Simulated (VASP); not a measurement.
# CrPbO3 with r2SCAN: from relaxation to properties, part 3 of 7

Aim: relax CrPbO3 with r2SCAN, compute its properties on that cell and hold them against experiment. Left out of this account: 1 further run (core levels: core levels are not valid at this level). The start is a computed cell from the Materials Project.

VASP 6.6.1, plane waves and PAW; the level of theory is named at each step.

Still holding for the runs below: Oxides and halides of Cr are often magnetic insulators, and a metal at this level, without U or exact exchange, may be an artefact.

So far, largest spin moment in the PAW sphere (μB): step 2 (magnetic order: ferromagnetic) 2.25; step 3 (magnetic order: antiferromagnetic, q = (0, 0, 1/2)) 2.18.

## 4. Magnetic order: antiferromagnetic, q = (1/2, 1/2, 1/2)

Level of this step: r2SCAN, spin-polarised from an antiferromagnetic start; plane waves and PAW (Cr_pv, Pb_d, O) (VASP).

Next, a pattern with opposite moments, which needs a doubled cell; q is given in the reciprocal vectors of the primitive cell.

File INCAR:

```
SYSTEM = CrPbO3
PREC = Accurate
ENCUT = 520
EDIFF = 1E-06
NELM = 100
ISMEAR = 0
SIGMA = 0.05
LREAL = .FALSE.
ALGO = Normal
METAGGA = R2SCAN
LASPH = .TRUE.
NBANDS = 59
ISPIN = 2
MAGMOM = 3 -3 0 0 0 0 0 0 0 0
LMAXMIX = 4
LORBIT = 11
LWAVE = .FALSE.
LCHARG = .FALSE.
KPAR = 8
ISIF = 2
```

File POSCAR:

```
CrPbO3
1.0
    7.8341140000      0.0000000000      0.0000000000
    3.9170570000      3.9170570000      0.0000000000
    3.9170570000      0.0000000000      3.9170570000
Cr Pb O
2 2 6
Direct
    0.0000000000      0.0000000000      0.0000000000
    0.5000000000      0.0000000000      0.0000000000
    0.7500000000      0.5000000000      0.5000000000
    0.2500000000      0.5000000000      0.5000000000
    0.7500000000      0.0000000000      0.5000000000
    0.2500000000      0.0000000000      0.5000000000
    0.7500000000      0.5000000000      0.0000000000
    0.2500000000      0.5000000000      0.0000000000
    0.2500000000      0.0000000000      0.0000000000
    0.7500000000      0.0000000000      0.0000000000
```

File KPOINTS:

```
Automatic mesh
0
Gamma
6 6 6
0 0 0
```

PAW data sets: Cr_pv, Pb_d and O (PBE family, release 64).

Started as:

```console
$ mpirun -np 8 vasp_std
```

Log:

```text
[... set-up lines as in an earlier step ...]
 entering main loop
       N       E                     dE             d eps       ncg     rms          rms(c)
DAV:   1     0.114542526124E+04    0.11454E+04   -0.44734E+04  3776   0.186E+03
DAV:   2    -0.259528040870E+02   -0.11714E+04   -0.10917E+04  3982   0.547E+02
DAV:   3    -0.225966482925E+03   -0.20001E+03   -0.18833E+03  4478   0.233E+02
DAV:   4    -0.240109470719E+03   -0.14143E+02   -0.13923E+02  4813   0.635E+01
DAV:   5    -0.240644411949E+03   -0.53494E+00   -0.53197E+00  4716   0.129E+01    0.416E+01
DAV:   6    -0.206550987411E+03    0.34093E+02   -0.15164E+02  4668   0.782E+01    0.845E+02
DAV:   7    -0.209133535817E+03   -0.25825E+01   -0.16786E+01  4372   0.187E+01    0.101E+03
DAV:   8    -0.198024447878E+03    0.11109E+02   -0.60734E+01  3874   0.611E+01    0.491E+01
DAV:   9    -0.196747486692E+03    0.12770E+01   -0.59187E+00  4121   0.103E+01    0.431E+01
DAV:  10    -0.195768493633E+03    0.97899E+00   -0.73096E-01  4376   0.720E+00    0.457E+01
DAV:  11    -0.195382086822E+03    0.38641E+00   -0.76074E-01  4507   0.633E+00    0.478E+01
DAV:  12    -0.195386547012E+03   -0.44602E-02   -0.36231E-01  4895   0.399E+00    0.494E+01
DAV:  13    -0.195320361761E+03    0.66185E-01   -0.20923E-01  4074   0.318E+00    0.556E+01
DAV:  14    -0.195323908229E+03   -0.35465E-02   -0.18927E-02  4526   0.733E-01    0.556E+01
DAV:  15    -0.195339375565E+03   -0.15467E-01   -0.29740E-03  4749   0.460E-01    0.550E+01
DAV:  16    -0.195344109344E+03   -0.47338E-02   -0.53407E-04  5368   0.163E-01    0.547E+01
DAV:  17    -0.195311520227E+03    0.32589E-01   -0.17388E-02  4712   0.107E+00    0.564E+01
DAV:  18    -0.195372064322E+03   -0.60544E-01   -0.77394E-02  4598   0.274E+00    0.526E+01
DAV:  19    -0.195147292542E+03    0.22477E+00   -0.80679E-01  4548   0.779E+00    0.497E+01
DAV:  20    -0.195079344285E+03    0.67948E-01   -0.38797E-02  4233   0.108E+00    0.523E+01
DAV:  21    -0.195003520216E+03    0.75824E-01   -0.87209E-03  5119   0.856E-01    0.532E+01
DAV:  22    -0.195014059438E+03   -0.10539E-01   -0.12545E-03  4697   0.243E-01    0.535E+01
DAV:  23    -0.194976054789E+03    0.38005E-01   -0.95251E-04  3890   0.204E-01    0.534E+01
DAV:  24    -0.195061611445E+03   -0.85557E-01   -0.11248E-02  4343   0.994E-01    0.533E+01
DAV:  25    -0.195366240810E+03   -0.30463E+00   -0.82397E-02  4385   0.249E+00    0.355E+01
DAV:  26    -0.195593608493E+03   -0.22737E+00   -0.10380E+00  4501   0.959E+00    0.195E+01
DAV:  27    -0.195635675665E+03   -0.42067E-01   -0.64716E-02  4601   0.134E+00    0.156E+01
DAV:  28    -0.195667729474E+03   -0.32054E-01   -0.20637E-02  4595   0.119E+00    0.556E+00
DAV:  29    -0.195677595512E+03   -0.98660E-02   -0.11116E-01  4943   0.290E+00    0.270E+00
DAV:  30    -0.195683228203E+03   -0.56327E-02   -0.75973E-03  5137   0.685E-01    0.346E+00
DAV:  31    -0.195686815836E+03   -0.35876E-02   -0.13813E-02  4645   0.107E+00    0.851E-01
DAV:  32    -0.195688522376E+03   -0.17065E-02   -0.10217E-02  4989   0.854E-01    0.194E+00
DAV:  33    -0.195688379151E+03    0.14323E-03   -0.17945E-03  5744   0.343E-01    0.197E+00
DAV:  34    -0.195688606003E+03   -0.22685E-03   -0.22471E-04  5175   0.113E-01    0.547E-01
DAV:  35    -0.195688878935E+03   -0.27293E-03   -0.50326E-04  4699   0.193E-01    0.104E-01
DAV:  36    -0.195688892977E+03   -0.14042E-04   -0.53238E-05  5593   0.462E-02    0.571E-02
DAV:  37    -0.195688884986E+03    0.79915E-05   -0.17627E-05  4974   0.355E-02    0.612E-02
DAV:  38    -0.195688873485E+03    0.11501E-04   -0.52551E-06  4049   0.161E-02    0.194E-02
DAV:  39    -0.195688870678E+03    0.28077E-05   -0.29327E-07  1969   0.370E-03    0.884E-03
DAV:  40    -0.195688870735E+03   -0.57602E-07   -0.22523E-07  1975   0.339E-03
   1 F= -.19568887E+03 E0= -.19568210E+03  d E =-.135347E-01  mag=     0.0000
```

It took 9.4 min on 8 MPI ranks of Intel Xeon Platinum 8259CL at 2.50GHz (Skylake/Cascade Lake), shared host; peak memory 4.3 GiB.

From OUTCAR (step 4):

```text
  LATTYP: Found a face centered cubic cell.
 ALAT       =     7.8341140000

The static configuration has the point symmetry O_h .

 Found     16 irreducible k-points:

   k-points           NKPTS =     16   k-points in BZ     NKDIM =     16   number of bands    NBANDS=     59

   dimension x,y,z NGX =    60 NGY =   42 NGZ =   42
   dimension x,y,z NGXF=   120 NGYF=   84 NGZF=   84

   ENCUT  =  520.0 eV  38.22 Ry    6.18 a.u.  14.57 10.30 10.30*2*pi/ulx,y,z

   NELECT =      88.0000    total number of electrons

 E-fermi :   6.1379

 spin component 1
 k-point     1 :       0.0000    0.0000    0.0000
  band No.  band energies     occupation
    ...
     41       5.1017      1.00000
     42       5.1019      1.00000
     43       5.3877      1.00000
     44       5.3877      1.00000
     45       5.3878      1.00000
     46       6.7007      0.00000
     47       7.8033      0.00000
     48       7.8042      0.00000
     49       8.8187      0.00000
     50       8.8197      0.00000
    ...

 k-point     2 :       0.1667    0.0000    0.0000
  band No.  band energies     occupation
    ...
     41       5.2561      1.00000
     42       5.3022      1.00000
     43       5.3905      1.00000
     44       5.3906      1.00000
     45       5.4449      1.00000
     46       6.7036      0.00000
     47       8.1485      0.00000
     48       8.1492      0.00000
     49       8.7858      0.00000
     50       8.8356      0.00000
    ...

 k-point     3 :       0.3333    0.0000    0.0000
  band No.  band energies     occupation
    ...
     41       4.9197      1.00000
     42       5.0756      1.00000
     43       5.6963      1.00000
     44       5.6964      1.00000
     45       6.0148      0.99975
     46       6.7090      0.00000
     47       8.7443      0.00000
     48       8.8459      0.00000
     49       8.8466      0.00000
     50       8.9357      0.00000
    ...

 k-point     4 :       0.5000    0.0000    0.0000
  band No.  band energies     occupation
    ...
     40       4.6194      1.00000
     41       4.7785      1.00000
     42       4.7842      1.00000
     43       5.8083      1.00000
     44       5.8084      1.00000
     45       6.3557      0.00000
     46       6.7127      0.00000
     47       8.7513      0.00000
     48       8.8993      0.00000
     49       8.9005      0.00000
    ...

  Total       -6.6766595     -6.6766595     -6.6766595      0.0000000     -0.0000000      0.0000000
  in kB      -88.9938800    -88.9938800    -88.9938800      0.0000000     -0.0000000      0.0000000
  external PRESSURE =     -88.9938800 kB  Pullay stress =       0.0000000 kB

  energy-cutoff  :      520.00
  volume of cell :      120.20
      direct lattice vectors                 reciprocal lattice vectors
     7.834114000  0.000000000  0.000000000     0.127646853 -0.127646853 -0.127646853
     3.917057000  3.917057000  0.000000000     0.000000000  0.255293706  0.000000000
     3.917057000  0.000000000  3.917057000     0.000000000  0.000000000  0.255293706

 POSITION                                       TOTAL-FORCE (eV/Angst)
 -----------------------------------------------------------------------------------
      0.00000      0.00000      0.00000        -0.000000     -0.000000      0.000000
      3.91706      0.00000      0.00000        -0.000000     -0.000000     -0.000000
      9.79264      1.95853      1.95853        -0.000000      0.000000      0.000000
      5.87559      1.95853      1.95853        -0.000000     -0.000000      0.000000
      7.83411      0.00000      1.95853        -0.000000      0.000000     -0.000000
      3.91706      0.00000      1.95853        -0.000000     -0.000000     -0.000000
      7.83411      1.95853      0.00000        -0.000000      0.000000     -0.000000
      3.91706      1.95853      0.00000         0.000000      0.000000      0.000000
      1.95853      0.00000      0.00000         0.000000     -0.000000      0.000000
      5.87559      0.00000      0.00000         0.000000     -0.000000     -0.000000
 -----------------------------------------------------------------------------------
    total drift:                               -0.000000      0.000000      0.000000

  FREE ENERGIE OF THE ION-ELECTRON SYSTEM (eV)
  ---------------------------------------------------
  free  energy   TOTEN  =      -195.6888707352 eV

  energy  without entropy=     -195.6753360620  energy(sigma->0) =     -195.68210340

 total charge
# of ion       s       p       d       tot
------------------------------------------
    1        0.502   6.375   3.910  10.787
    2        0.502   6.375   3.910  10.787
    3        1.515   0.329   9.859  11.703
    4        1.515   0.329   9.859  11.703
    5        1.574   3.435   0.000   5.009
    6        1.574   3.435   0.000   5.009
    7        1.574   3.435   0.000   5.009
    8        1.574   3.435   0.000   5.009
    9        1.574   3.435   0.000   5.009
   10        1.574   3.435   0.000   5.009
--------------------------------------------------
tot         13.479  34.020  27.538  75.037

 magnetization (x)
# of ion       s       p       d       tot
------------------------------------------
    1        0.060   0.024   2.082   2.166
    2       -0.060  -0.024  -2.082  -2.166
    3        0.000   0.000   0.000   0.000
    4        0.000   0.000   0.000   0.000
    5        0.000   0.000   0.000   0.000
    6        0.000   0.000   0.000   0.000
    7        0.000   0.000   0.000   0.000
    8        0.000   0.000   0.000   0.000
    9        0.000   0.000   0.000   0.000
   10        0.000   0.000   0.000   0.000
--------------------------------------------------
tot          0.000   0.000   0.000   0.000

[... 1 part as in an earlier step ...]

[... 6 further parts left out ...]
```

At this level the cell is under a tension of 8.9 GPa, so at these settings it is away from equilibrium.

Numbers from this step:

```
electronic steps        : 40
irreducible k points    : 16
symmetry operations     : 48
free energy (TOTEN)     : -195.6889 eV
energy at zero smearing : -195.6821 eV
Fermi energy            : 6.138 eV
pressure                : -8.899 GPa
```

Spin moment in the PAW sphere by atom:

| atom | spin moment in the PAW sphere (μB) |
| --- | --- |
| Cr1 | 2.17 |
| Cr2 | -2.17 |
| Pb3 | 0.00 |
| Pb4 | 0.00 |
| O5 | 0.00 |
| O6 | 0.00 |
| O7 | 0.00 |
| O8 | 0.00 |
| O9 | 0.00 |
| O10 | 0.00 |

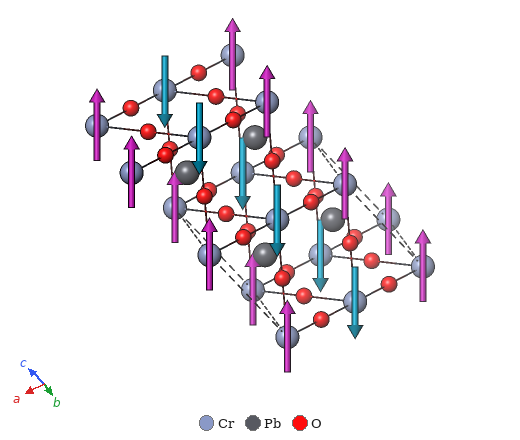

Spin moment in the PAW sphere as arrows, the longest 2.17 μB. Up and down stand for the sign. Arrows give size and sign along the axis of quantisation, drawn up and down the page. The two directions have two colours. 1×1×2 cells are drawn. Some periodic images of atoms are drawn too.

The energy lies +13.8 meV an atom from the first pattern. The run ends antiferromagnetic with a largest moment of 2.17 μB, and the mesh shows no gap.

## 5. Magnetic order: antiferromagnetic, q = (1/2, 1/2, 0)

Next, a pattern with opposite moments, which needs a doubled cell; q is given in the reciprocal vectors of the primitive cell.

INCAR is that of step 4.

File POSCAR:

```
CrPbO3
1.0
    7.8341140000      0.0000000000      0.0000000000
    3.9170570000      3.9170570000      0.0000000000
    0.0000000000      0.0000000000      3.9170570000
Cr Pb O
2 2 6
Direct
    0.0000000000      0.0000000000      0.0000000000
    0.5000000000      0.0000000000      0.0000000000
    0.0000000000      0.5000000000      0.5000000000
    0.5000000000      0.5000000000      0.5000000000
    0.0000000000      0.0000000000      0.5000000000
    0.5000000000      0.0000000000      0.5000000000
    0.7500000000      0.5000000000      0.0000000000
    0.2500000000      0.5000000000      0.0000000000
    0.2500000000      0.0000000000      0.0000000000
    0.7500000000      0.0000000000      0.0000000000
```

KPOINTS is that of step 4.

Started as:

```console
$ mpirun -np 8 vasp_std
```

Log:

```text
[... set-up lines as in an earlier step ...]
 entering main loop
       N       E                     dE             d eps       ncg     rms          rms(c)
DAV:   1     0.115649992113E+04    0.11565E+04   -0.44842E+04  9440   0.186E+03
DAV:   2    -0.224780375901E+02   -0.11790E+04   -0.10985E+04 10011   0.550E+02
DAV:   3    -0.226239134193E+03   -0.20376E+03   -0.19194E+03 11239   0.235E+02
DAV:   4    -0.240391999896E+03   -0.14153E+02   -0.13921E+02 11837   0.636E+01
DAV:   5    -0.240909295523E+03   -0.51730E+00   -0.51477E+00 12055   0.126E+01    0.419E+01
DAV:   6    -0.208177867518E+03    0.32731E+02   -0.15407E+02 11590   0.791E+01    0.874E+02
DAV:   7    -0.211472043070E+03   -0.32942E+01   -0.17556E+01 10777   0.189E+01    0.990E+02
DAV:   8    -0.203791649116E+03    0.76804E+01   -0.52707E+00 11737   0.113E+01    0.440E+01
DAV:   9    -0.198211096681E+03    0.55806E+01   -0.48967E+01 10634   0.596E+01    0.204E+01
DAV:  10    -0.195987923974E+03    0.22232E+01   -0.41634E+00 10116   0.137E+01    0.150E+01
DAV:  11    -0.195599925045E+03    0.38800E+00   -0.15771E+00 11156   0.828E+00    0.177E+01
DAV:  12    -0.195723100136E+03   -0.12318E+00   -0.38292E-01 10899   0.364E+00    0.192E+01
DAV:  13    -0.195738829271E+03   -0.15729E-01   -0.39081E-02 11788   0.119E+00    0.206E+01
DAV:  14    -0.195739944179E+03   -0.11149E-02   -0.20258E-02 11456   0.114E+00    0.234E+01
DAV:  15    -0.195736215025E+03    0.37292E-02   -0.14669E-02 12509   0.789E-01    0.270E+01
DAV:  16    -0.195737486348E+03   -0.12713E-02   -0.51691E-03 11265   0.403E-01    0.308E+01
DAV:  17    -0.195736319574E+03    0.11668E-02   -0.37713E-04 12665   0.121E-01    0.322E+01
DAV:  18    -0.195734957952E+03    0.13616E-02   -0.91051E-05 13486   0.591E-02    0.331E+01
DAV:  19    -0.195736711088E+03   -0.17531E-02   -0.16914E-03 11466   0.342E-01    0.269E+01
DAV:  20    -0.195748147068E+03   -0.11436E-01   -0.95081E-03 12065   0.786E-01    0.131E+01
DAV:  21    -0.195759002524E+03   -0.10855E-01   -0.91980E-03 14121   0.682E-01    0.473E+00
DAV:  22    -0.195762496922E+03   -0.34944E-02   -0.22947E-03 12807   0.342E-01    0.899E+00
DAV:  23    -0.195763544461E+03   -0.10475E-02   -0.36409E-04 13312   0.103E-01    0.106E+01
DAV:  24    -0.195763439191E+03    0.10527E-03   -0.48956E-05 11392   0.385E-02    0.104E+01
DAV:  25    -0.195763183167E+03    0.25602E-03   -0.14576E-05 12398   0.229E-02    0.994E+00
DAV:  26    -0.195762743406E+03    0.43976E-03   -0.15098E-05 10435   0.340E-02    0.921E+00
DAV:  27    -0.195761840755E+03    0.90265E-03   -0.47991E-05 11462   0.499E-02    0.723E+00
DAV:  28    -0.195761316576E+03    0.52418E-03   -0.42991E-05 10641   0.405E-02    0.555E+00
DAV:  29    -0.195760801209E+03    0.51537E-03   -0.10139E-04 10767   0.638E-02    0.294E+00
DAV:  30    -0.195760646000E+03    0.15521E-03   -0.54203E-05 10214   0.523E-02    0.111E+00
DAV:  31    -0.195760618022E+03    0.27978E-04   -0.12497E-05 11359   0.232E-02    0.419E-01
DAV:  32    -0.195760619485E+03   -0.14635E-05   -0.16951E-06  7915   0.910E-03    0.178E-01
DAV:  33    -0.195760619230E+03    0.25495E-06   -0.64214E-07  6800   0.568E-03
   1 F= -.19576062E+03 E0= -.19575649E+03  d E =-.824852E-02  mag=     0.0000
```

Elapsed: 10 min, on 8 MPI ranks; peak memory 5 GiB.

OUTCAR, selected parts (step 5):

```text
   k-points           NKPTS =     40   k-points in BZ     NKDIM =     40   number of bands    NBANDS=     59

   ENCUT  =  520.0 eV  38.22 Ry    6.18 a.u.  14.57 10.30  7.28*2*pi/ulx,y,z

   NELECT =      88.0000    total number of electrons

 E-fermi :   6.1839

 spin component 1
 k-point     1 :       0.0000    0.0000    0.0000
  band No.  band energies     occupation
    ...
     41       4.6483      1.00000
     42       5.3203      1.00000
     43       5.3206      1.00000
     44       5.4977      1.00000
     45       5.6992      1.00000
     46       6.6541      0.00000
     47       7.5412      0.00000
     48       7.7791      0.00000
     49       8.7020      0.00000
     50       8.7034      0.00000
    ...

 k-point     2 :       0.1667    0.0000    0.0000
  band No.  band energies     occupation
    ...
     41       4.5879      1.00000
     42       5.3697      1.00000
     43       5.4320      1.00000
     44       5.4609      1.00000
     45       5.9056      1.00000
     46       6.6551      0.00000
     47       7.6323      0.00000
     48       8.1315      0.00000
     49       8.6689      0.00000
     50       8.6853      0.00000
    ...

  Total       -6.4710732     -6.4710732     -7.5573097      0.0000000      0.0000000      0.0000000
  in kB      -86.2535986    -86.2535986   -100.7321565      0.0000000      0.0000000      0.0000000
  external PRESSURE =     -91.0797846 kB  Pullay stress =       0.0000000 kB

 POSITION                                       TOTAL-FORCE (eV/Angst)
 -----------------------------------------------------------------------------------
      0.00000      0.00000      0.00000        -0.000000     -0.000000     -0.000000
      3.91706      0.00000      0.00000        -0.000000     -0.000000     -0.000000
      1.95853      1.95853      1.95853         0.000000      0.000000     -0.000000
      5.87559      1.95853      1.95853         0.000000     -0.000000     -0.000000
      0.00000      0.00000      1.95853        -0.000000     -0.000000     -0.000000
      3.91706      0.00000      1.95853        -0.000000     -0.000000     -0.000000
      7.83411      1.95853      0.00000         0.000000     -0.000000     -0.000000
      3.91706      1.95853      0.00000        -0.000000      0.000000      0.000000
      1.95853      0.00000      0.00000        -0.000000      0.000000      0.000000
      5.87559      0.00000      0.00000        -0.000000     -0.000000     -0.000000
 -----------------------------------------------------------------------------------
    total drift:                               -0.000000     -0.000000     -0.000000

  FREE ENERGIE OF THE ION-ELECTRON SYSTEM (eV)
  ---------------------------------------------------
  free  energy   TOTEN  =      -195.7606192305 eV

  energy  without entropy=     -195.7523707069  energy(sigma->0) =     -195.75649497

 magnetization (x)
# of ion       s       p       d       tot
------------------------------------------
    1        0.060   0.022   2.093   2.176
    2       -0.060  -0.022  -2.093  -2.176
    3        0.000   0.000   0.000   0.000
    4        0.000   0.000   0.000   0.000
    5       -0.004  -0.128   0.000  -0.131
    6        0.004   0.128   0.000   0.131
    7        0.000   0.000   0.000   0.000
    8        0.000   0.000   0.000   0.000
    9        0.000   0.000   0.000   0.000
   10        0.000   0.000   0.000   0.000
--------------------------------------------------
tot          0.000   0.000   0.000   0.000

[... 1 part as in an earlier step ...]

[... 14 further parts left out ...]
```

At this level the cell is under a tension of 9.1 GPa, so at these settings it is away from equilibrium.

Numbers from this step:

- electronic steps: 33
- irreducible k points: 40
- symmetry operations: 16
- free energy (TOTEN): -195.7606 eV
- energy at zero smearing: -195.7565 eV
- Fermi energy: 6.184 eV
- pressure: -9.108 GPa

Spin moment in the PAW sphere by atom:

| atom | spin moment in the PAW sphere (μB) |
| --- | --- |
| Cr1 | 2.18 |
| Cr2 | -2.18 |
| Pb3 | 0.00 |
| Pb4 | 0.00 |
| O5 | -0.13 |
| O6 | 0.13 |
| O7 | 0.00 |
| O8 | 0.00 |
| O9 | 0.00 |
| O10 | 0.00 |

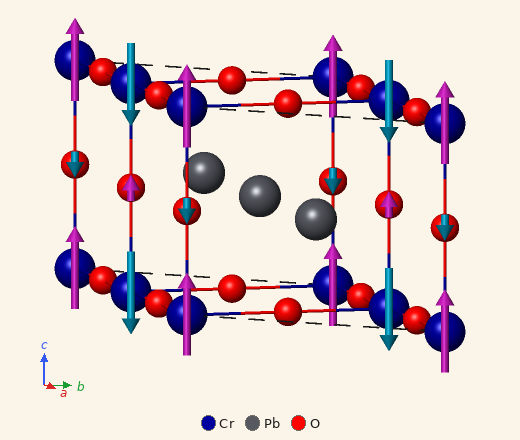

Spin moment in the PAW sphere as arrows, the longest 2.18 μB. Up and down stand for the sign. Arrows give size and sign along the axis of quantisation, drawn up and down the page. Each arrow also spans its atom, so small moments look longer than they are. The two directions have two colours. Some periodic images of atoms are drawn too.

The energy lies +6.3 meV an atom from the first pattern. The run ends antiferromagnetic with a largest moment of 2.18 μB, and the mesh shows no gap.

## 6. The orders side by side

This step: collinear orders at r2SCAN; plane waves and PAW (VASP 6.6.1).

No new run; the numbers come from the runs before.

Patterns, by row:

| start | atoms | energy less that of the first (meV/atom) | largest site moment (μB) | end state |
| --- | --- | --- | --- | --- |
| ferromagnetic | 5 | 0 | 2.25 | ferromagnetic |
| antiferromagnetic, q = (0, 0, 1/2) | 10 | 4.4 | 2.18 | antiferromagnetic |
| antiferromagnetic, q = (1/2, 1/2, 1/2) | 10 | 13.8 | 2.17 | antiferromagnetic |
| antiferromagnetic, q = (1/2, 1/2, 0) | 10 | 6.3 | 2.18 | antiferromagnetic |

The session goes on in the lowest magnetic state found: ferromagnetic. The next one lies 4.4 meV an atom higher.

[end of part 3 of 7]

[Lines on the potential files, build, host, timing and source positions are cut from VASP's logs without a mark.]

[Logs are printed without paths, hosts, clocks, repeated set-up lines and the standing remarks that a program may print on its own settings, such as how far it seeks lower states.]

[Hosts, paths, dates, database ids (printed as entryN), source tags and the programs' standing remarks are cut or masked in the printed files.]

[A measured line is paired with the nearest computed mode of its activity, which favours agreement.]

[In band tables of VASP the shares of atoms and orbitals are scaled to a sum of 1 inside the atoms' spheres.]
